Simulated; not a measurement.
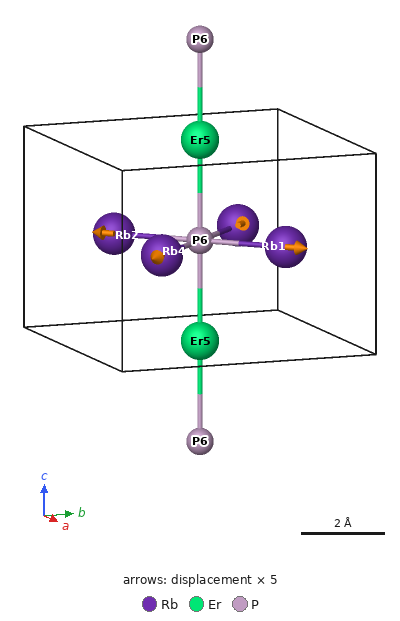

This is a relaxation of crystalline Rb₄ErP (a generated structure, set up in P4/mmm) (coarse preliminary run). The starting structure is drawn; orange arrows show the displacements (the part carried along by the change of the cell is left out), 5 times their true length.

Style: ball-and-stick. Shown: the cell of the calculation, slightly off an axis.

Theory: DFT PBE, scalar-relativistic, plane waves, PAW; 4f electrons in the core of a trivalent norm-conserving potential.

The input:
```yaml
crystal:
  lattice:
    - [6.57883261, 0.0, 0.0]
    - [0.0, 6.57883261, 0.0]
    - [0.0, 0.0, 4.93671008]
  atoms:
    - { symbol: Rb, position: [0.74407989, 0.74407989, 0.5] }
    - { symbol: Rb, position: [0.25592011, 0.25592011, 0.5] }
    - { symbol: Rb, position: [0.25592011, 0.74407989, 0.5] }
    - { symbol: Rb, position: [0.74407989, 0.25592011, 0.5] }
    - { symbol: Er, position: [0.5, 0.5, 0.0] }
    - { symbol: P, position: [0.5, 0.5, 0.5] }
basis:
  ecutwfc: 770
kpoints:
  mp_grid: { grid: [4, 4, 4] }
hamiltonian:
  xc: pbe
  pseudopotentials:
    kind: paw
    paw: { Er: "pseudopotentials/pbe/nc/lanthanide_3plus/Er.nc.paw" }
scf:
  occupations: { method: gaussian, width: 0.1 }
  lower_state_search: "off"
output:
  forces: true
  stress: true
  eigenvalues: true
relax:
  adjacent_minimum: "off"
  f_tol: 0.04
  max_steps: 70
  cell: { stress_tol: 0.4 }
```

Run as
```bash
dft run input.yaml --threads 1 --pin off --max-ram 2560MiB --backend cpu --events-out ev --progress --plain --runs-dir out
```

Question: Which element moves most?

Answer: Rubidium: up to 0.12 Å, against 0.00 Å for erbium.

Question: What did the optimiser do to the structure, and how much energy did it gain?

Answer: The energy falls by 2325 meV per atom in 10 accepted moves (12 points after the start). The largest force component goes from 6.4 to 0.0077 eV/Å. The pressure goes from 26.65 to 0.06 GPa. At 2 points the geometry stayed and the basis and grid were re-selected for the new cell (energy shift of 51.0 meV per atom at most each time). The largest moves relative to the cell, 0.12 Å, are those of Rb1, Rb2, Rb3 and Rb4. Rb2 goes along [−1 −1 0]. Er and P stay in place. Cell: a = b 6.579 → 9.529 Å (+44.9 %), c 4.937 → 5.238 Å (+6.1 %). Volume +122.6 %. Some distances before and after: Rb1–Rb3 3.212 → 4.819 Å, Rb1–Rb3 (another image) 3.367 → 4.711 Å, Rb1–P6 2.271 → 3.408 Å, Rb1–Er5 3.354 → 4.298 Å. The space group stays P4/mmm (No. 123). The run took 11 min on 1 thread of Intel(R) Xeon(R) Processor @ 2.50GHz (Skylake/Cascade Lake), with other jobs on the host, peak memory 1.1 GiB.
